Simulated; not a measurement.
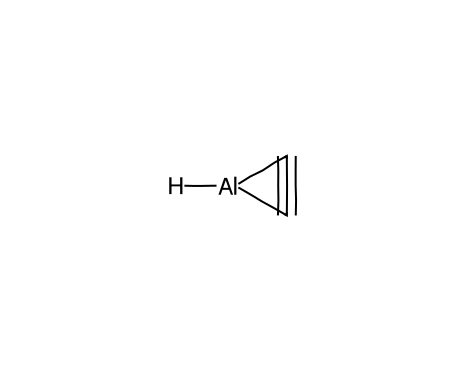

> Write the SMILES.

[C]1#[C][AlH]1

> What is the molecular formula?

C2HAl.

> An optimisation with PBE0-D4/def2-TZVP gave a structure of which point group?

C2v.

More results for the same structure follow; atom numbers are the same in all pictures, views and colours differ. Computed geometry: PBE0-D4/def2-TZVP optimisation. No frequency run is at hand to confirm it as a minimum.

### Geometry

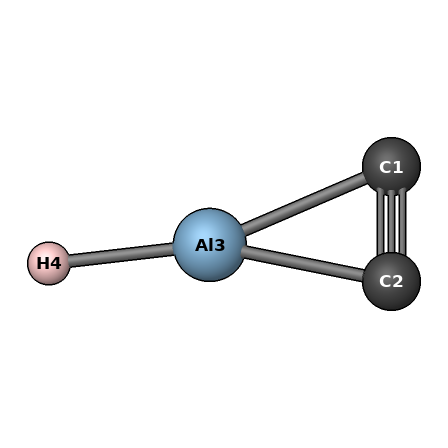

Numbered structure. No frequency run is at hand to confirm it as a minimum.

Give the bond lengths.

| bond | length (Å) |
| --- | --- |
| C1–C2 | 1.267 |
| C1–Al3 | 1.878 |
| C2–Al3 | 1.878 |
| Al3–H4 | 1.566 |

### Charges

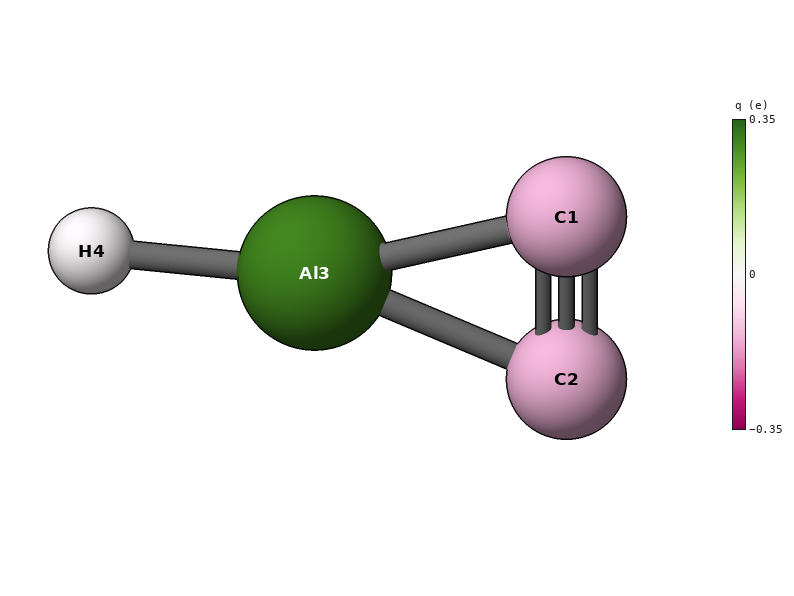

Atoms are coloured by their Mulliken charges. No frequency run is at hand to confirm it as a minimum. Level of theory: RKS PBE0-D4/def2-TZVP.

List the Mulliken charges.

```tsv
atom	value (e)
C1	−0.14
C2	−0.14
Al3	0.30
H4	−0.01
```

### Electronic properties

No frequency run is at hand to confirm it as a minimum. Method: RKS PBE0-D4/def2-TZVPP.

> Give the HOMO energy (Kohn–Sham orbital) at this level.

−7.24 eV.

> Give the LUMO energy (Kohn–Sham orbital) at this level.

−2.10 eV.

### Dipole moment

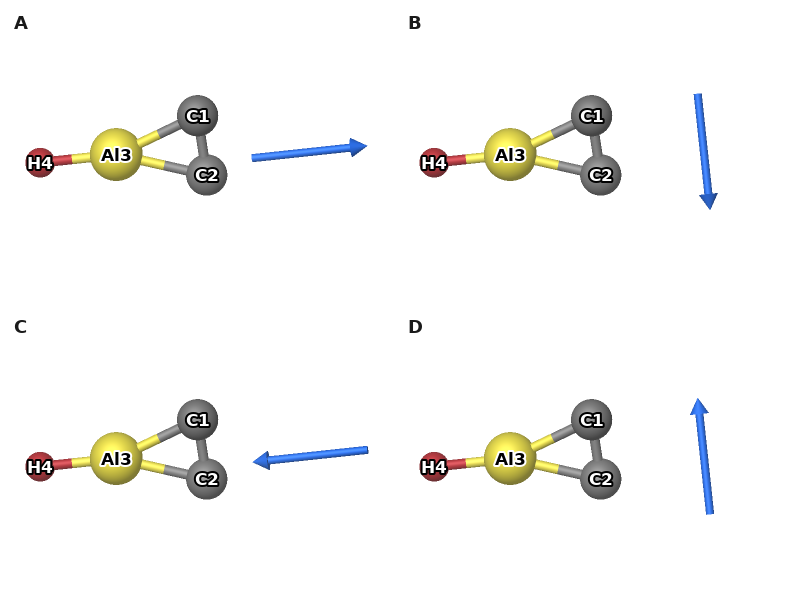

The same molecule four times, each with an arrow. No frequency run is at hand to confirm it as a minimum. Level of theory: RKS PBE0-D4/def2-TZVP.

> Which arrow points along the dipole moment, from the negative to the positive end?

C. The dipole moment is 4.43 D; it points from the side of C1, C2 to the side of H4 (the outermost atoms at the two ends).

Mulliken values depend strongly on the basis set and can even reverse the polarity of a bond.

Wall-clock times with 4 atoms in the input: PBE0-D4/def2-TZVPP, 0.75 s; PBE0-D4/def2-TZVP relaxation, 5.5 s. They ran on 2 threads of Arm Neoverse V2. Launch command: `dft run in.yaml --threads 2 --pin off --events-out ev --progress --plain --max-ram 4352MiB`. The times give a sense of scale, and aren't a controlled comparison. The hosts were shared, so the times are rough. The program was a development build.
